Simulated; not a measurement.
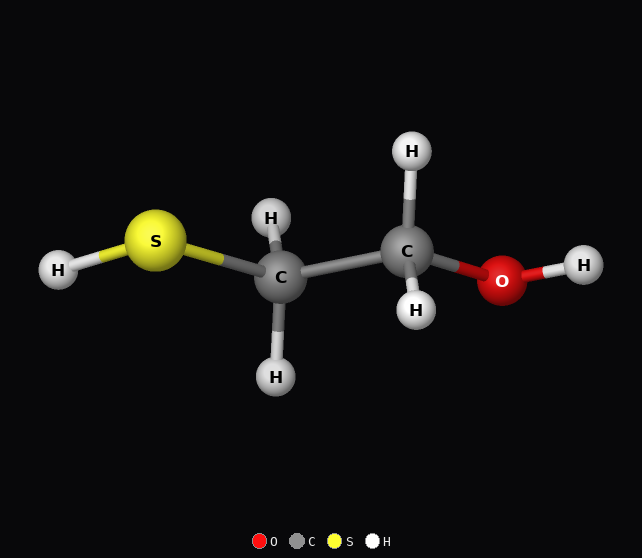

Charge +1, doublet. Geometry: the geometry of the neutral molecule. Properties computed with UKS B2PLYP (frozen core)/def2-TZVPP.

Predict the main results.

The species is C₂H₆OS⁺.
- ⟨S²⟩ of the determinant: 0.758

The run behind this (10 atoms in its input) took 11 s of wall time on 2 threads (processor not recorded). The program was a development build.
